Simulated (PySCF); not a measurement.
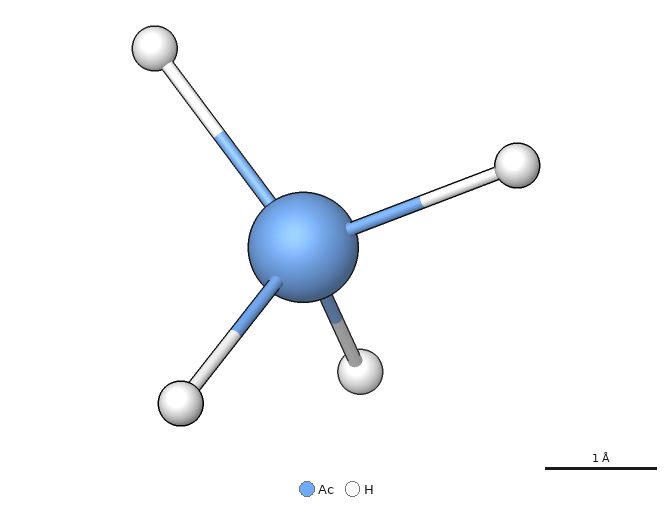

The picture shows a molecular structure as a ball-and-stick model.

The species has charge −1 and is a spin singlet. The computed structure is the end point of a PBE0/RSC97/def2-TZVP with core potentials optimisation.

What is the molecular formula?

Answer. AcH4(-), 5 atoms: 1 actinium and 4 hydrogen.

How many bonds of each kind are drawn?

Answer. 4 Ac–H. Sticks follow a distance rule.

How many atoms are distinct by symmetry?

Answer. 2: 1 Ac, 4 H.

The search tried a few shapes and spins; others may lie lower.

The run behind this (5 atoms in its input) took 17 s on 4 threads (processor not recorded).
